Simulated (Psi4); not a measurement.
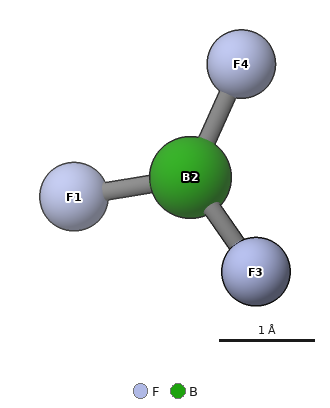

*The structure (ball-and-stick view, seen at a tilt; atoms are numbered from 1 in the order of the input).*

Bond lengths as drawn: B–F 1.31 Å.

**Run report: BF₃, single-point calculation**

BF₃, SMILES FB(F)F, computed with B3LYP/def2-TZVPD, RKS (Psi4 1.11).

The geometry comes from this level: PBE0-D4/def2-TZVP.

**Input (job.inp)**
```
memory 1600 mb

molecule system {
  0 1
  F      0.543870     0.210740     1.174280
  B      0.000020     0.000000     0.000010
  F     -0.265170    -1.223510    -0.389620
  F     -0.278730     1.012770    -0.784660
  symmetry c1
}

set globals {
  puream               true
  scf_type             df
  dft_radial_points    99
  dft_spherical_points 590
  d_convergence        0.01
  e_convergence        0.01
}

energy('b3lyp/def2-TZVPD')
```

Run on 1 thread of AMD EPYC (Zen 3), 24 GiB of memory available, shared host.

Launch command:
```bash
psi4 -n 1 job.inp job.out
```

**The program's output**
```
Psi4 1.11 release

   => Loading Basis Set <=

    Name: DEF2-TZVPD
    Role: ORBITAL
    Keyword: BASIS

         ---------------------------------------------------------
                                   SCF
                              RKS Reference
                        1 Threads,   1525 MiB Core
         ---------------------------------------------------------

  ==> Geometry <==

    Molecular point group: c1
    Full point group: C1

    Geometry (in Angstrom), charge = 0, multiplicity = 1:

       Center              X                  Y                   Z               Mass
    ------------   -----------------  -----------------  -----------------  -----------------
         F            0.543875143276     0.210740000000     1.174278381092    18.998403162730
         B            0.000025143276     0.000000000000     0.000008381092    11.009305360000
         F           -0.265164856724    -1.223510000000    -0.389621618908    18.998403162730
         F           -0.278724856724     1.012770000000    -0.784661618908    18.998403162730

  Running in c1 symmetry.

  Rotational constants: A =      0.34411  B =      0.34409  C =      0.17205 [cm^-1]
  Rotational constants: A =  10316.13909  B =  10315.60896  C =   5157.93701 [MHz]
  Nuclear repulsion =  111.109146270774374

  Charge       = 0
  Multiplicity = 1
  Electrons    = 32
  Nalpha       = 16
  Nbeta        = 16

  ==> Algorithm <==

  SCF Algorithm Type is DF.
  DIIS enabled.
  MOM disabled.
  Fractional occupation disabled.
  Guess Type is SAD.
  Energy threshold   = 1.00e-02
  Density threshold  = 1.00e-02
  Integral threshold = 1.00e-12

  ==> Primary Basis <==

  Basis Set: DEF2-TZVPD
    Blend: DEF2-TZVPD
    Number of shells: 55
    Number of basis functions: 157
    Number of Cartesian functions: 181
    Spherical Harmonics?: true
    Max angular momentum: 3

  ==> DFT Potential <==

   => LibXC <=

    Version 7.1.2

   => Composite Functional: B3LYP <=

    B3LYP Hyb-GGA Exchange-Correlation Functional

    Deriv               =              1
    GGA                 =           TRUE
    Meta                =          FALSE

    Exchange Hybrid     =           TRUE
    MP2 Hybrid          =          FALSE

   => Exchange Functionals <=

    0.0800   Slater exchange
    0.7200         Becke 88

   => Exact (HF) Exchange <=

    0.2000               HF

   => Correlation Functionals <=

    0.1900   Vosko, Wilk & Nusair (VWN5_RPA)
    0.8100   Lee, Yang & Parr

   => LibXC Density Thresholds  <==

    XC_HYB_GGA_XC_B3LYP:  1.00E-15

   => Molecular Quadrature <=

    Radial Scheme          =       TREUTLER
    Pruning Scheme         =           NONE
    Nuclear Scheme         =       TREUTLER

    Blocking Scheme        =         OCTREE
    BS radius alpha        =              1
    Pruning alpha          =              1
    Radial Points          =             99
    Spherical Points       =            590
    Total Points           =         228387
    Total Blocks           =           1714
    Max Points             =            256
    Max Functions          =            153
    Weights Tolerance      =       1.00E-15

   => Loading Basis Set <=

    Name: (DEF2-TZVPD AUX)
    Role: JKFIT
    Keyword: DF_BASIS_SCF

  ==> Integral Setup <==

  DFHelper Memory: AOs need 0.061 GiB; user supplied 0.289 GiB.
  SCF_SUBTYPE=INCORE selected. In-core MEM_DF algorithm will be used.
  Using in-core AOs.

  ==> MemDFJK: Density-Fitted J/K Matrices <==

    J tasked:                   Yes
    K tasked:                   Yes
    wK tasked:                   No
    Memory [MiB]:               295
    Algorithm:                 Core
    Schwarz Cutoff:           1E-12
    Mask sparsity (%):       1.1116
    Fitting Condition:        1E-10

   => Auxiliary Basis Set <=

  Basis Set: (DEF2-TZVPD AUX)
    Blend: DEF2-UNIVERSAL-JKFIT
    Number of shells: 100
    Number of basis functions: 306
    Number of Cartesian functions: 368
    Spherical Harmonics?: true
    Max angular momentum: 4

  Cached 100.0% of DFT collocation blocks in 0.829 [GiB].

  Minimum eigenvalue in the overlap matrix is 2.1864049532E-04.
  Reciprocal condition number of the overlap matrix is 2.6202515199E-05.
    Using symmetric orthogonalization.

  ==> Pre-Iterations <==

  SCF Guess: Superposition of Atomic Densities via on-the-fly atomic UHF (no occupation information).

   -------------------------
    Irrep   Nso     Nmo
   -------------------------
     A        157     157
   -------------------------
    Total     157     157
   -------------------------

  ==> Iterations <==

                           Total Energy        Delta E     RMS |[F,P]|

   @DF-RKS iter SAD:  -324.12808743409755   -3.24128e+02   0.00000e+00
   @DF-RKS iter   1:  -324.59917136143702   -4.71084e-01   4.14592e-03 ADIIS/DIIS
   @DF-RKS iter   2:  -324.48166884922460    1.17503e-01   5.94642e-03 ADIIS/DIIS
   @DF-RKS iter   3:  -324.71452366075675   -2.32855e-01   2.87962e-04 ADIIS/DIIS
   @DF-RKS iter   4:  -324.71526904295933   -7.45382e-04   3.04426e-05 DIIS
  Energy and wave function converged.

  ==> Post-Iterations <==

   Electrons on quadrature grid:
      Ntotal   =   31.9999999271 ; deviation = -7.285e-08

    Orbital Energies [Eh]
    ---------------------

    Doubly Occupied:

       1A    -24.725855     2A    -24.725850     3A    -24.725845
       4A     -6.916696     5A     -1.283624     6A     -1.244991
       7A     -1.244983     8A     -0.619502     9A     -0.583368
      10A     -0.583364    11A     -0.544744    12A     -0.479303
      13A     -0.479301    14A     -0.470746    15A     -0.470740
      16A     -0.438647

    Virtual:

      17A     -0.018325    18A      0.013704    19A      0.050488
      20A      0.050489    21A      0.076090    22A      0.090801
      23A      0.102833    24A      0.102833    25A      0.108235
      26A      0.125354    27A      0.125354    28A      0.183206
      29A      0.183452    30A      0.194292    31A      0.194294
      32A      0.202010    33A      0.202010    34A      0.249764
      35A      0.264305    36A      0.264311    37A      0.289460
      38A      0.320990    39A      0.320991    40A      0.356690
      41A      0.409570    42A      0.409589    43A      0.510178
      44A      0.513253    45A      0.513258    46A      0.569276
      47A      0.572367    48A      0.572370    49A      0.573659
      50A      0.584744    51A      0.584749    52A      0.600896
      53A      0.600900    54A      0.622152    55A      0.625893
      56A      0.642690    57A      0.642691    58A      0.710537
      59A      0.710545    60A      0.822686    61A      0.845756
      62A      0.889224    63A      0.889229    64A      0.947311
      65A      0.951240    66A      0.951242    67A      1.051534
      68A      1.079584    69A      1.079589    70A      1.139647
      71A      1.160547    72A      1.207815    73A      1.207828
      74A      1.257290    75A      1.257295    76A      1.499028
      77A      1.521294    78A      1.521303    79A      1.724972
      80A      1.724975    81A      1.850902    82A      1.909990
      83A      1.909992    84A      1.954517    85A      1.982760
      86A      2.023425    87A      2.023428    88A      2.086863
      89A      2.086896    90A      2.198752    91A      2.264879
      92A      2.469750    93A      2.469768    94A      2.536828
      95A      2.536860    96A      2.746184    97A      2.823439
      98A      2.823454    99A      2.905105   100A      2.905112
     101A      2.916872   102A      2.946990   103A      2.989423
     104A      2.989430   105A      3.086906   106A      3.371946
     107A      3.605712   108A      3.605726   109A      3.608109
     110A      3.608112   111A      3.984080   112A      3.984088
     113A      4.084766   114A      4.550347   115A      4.740459
     116A      4.775111   117A      4.775114   118A      6.781781
     119A      6.811957   120A      6.811961   121A      6.817818
     122A      6.826797   123A      6.826798   124A      6.828361
     125A      6.924202   126A      6.924215   127A      7.008631
     128A      7.008649   129A      7.014274   130A      7.029572
     131A      7.029584   132A      7.033554   133A      7.246389
     134A      7.246390   135A      7.285916   136A      7.390709
     137A      7.390714   138A      7.577252   139A      8.389519
     140A      8.446893   141A      8.446896   142A      8.493673
     143A      8.493687   144A      8.567733   145A      8.681681
     146A      8.816096   147A      8.816098   148A      8.867568
     149A      8.867574   150A      8.943176   151A      8.943209
     152A      9.060590   153A      9.493574   154A     16.135996
     155A     57.595495   156A     57.595499   157A     57.643956

    Final Occupation by Irrep:
              A
    DOCC [    16 ]
    NA   [    16 ]
    NB   [    16 ]

  @DF-RKS Final Energy:  -324.71526904295933

   => Energetics <=

    Nuclear Repulsion Energy =            111.1091462707743744
    One-Electron Energy =                -671.9485058532600306
    Two-Electron Energy =                 264.8781071956565825
    DFT Exchange-Correlation Energy =     -28.7540166561301866
    Empirical Dispersion Energy =           0.0000000000000000
    VV10 Nonlocal Energy =                  0.0000000000000000
    Total Energy =                       -324.7152690429593349

Computation Completed

Properties will be evaluated at   0.000000,   0.000000,   0.000000 [a0]

Properties computed using the SCF density matrix

 Multipole Moments:

 ------------------------------------------------------------------------------------
     Multipole            Electronic (a.u.)      Nuclear  (a.u.)        Total (a.u.)
 ------------------------------------------------------------------------------------

 L = 1.  Multiply by 2.5417464519 to convert [e a0] to [Debye]
 Dipole X            :          0.0000734           -0.0000102            0.0000632
 Dipole Y            :          0.0000021            0.0000000            0.0000021
 Dipole Z            :          0.0000416           -0.0000034            0.0000382
 Magnitude           :                                                    0.0000739

 ------------------------------------------------------------------------------------

	total time  =          7 seconds =       0.12 minutes

    Psi4 run time: 0:00:06.82
```

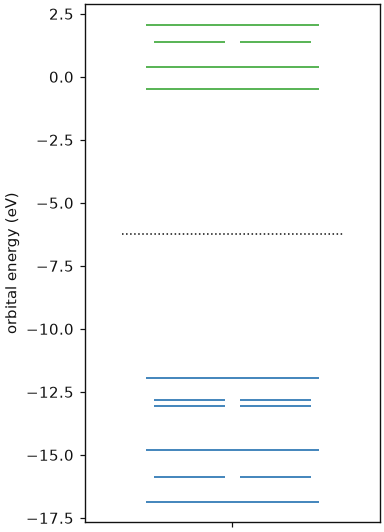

*Orbital energies near the frontier; the dotted line parts filled from empty levels, and levels within 0.02 eV of each other stand side by side.*

Highest filled −11.94 eV, lowest empty −0.50 eV, 11.44 eV apart.

**Results in brief**

| quantity | value |
| --- | --- |
| outcome | converged |
| total energy | −324.715269 hartree |
| basis functions | 157 |
| HOMO | −11.94 eV |
| LUMO | −0.50 eV |
| dipole moment | 0.00 D |
| wall time | 8.4 s |
| peak memory | 1.1 GiB |

These settings are looser than, or depart from, a standard set-up, so the numbers are not reference values for this system.
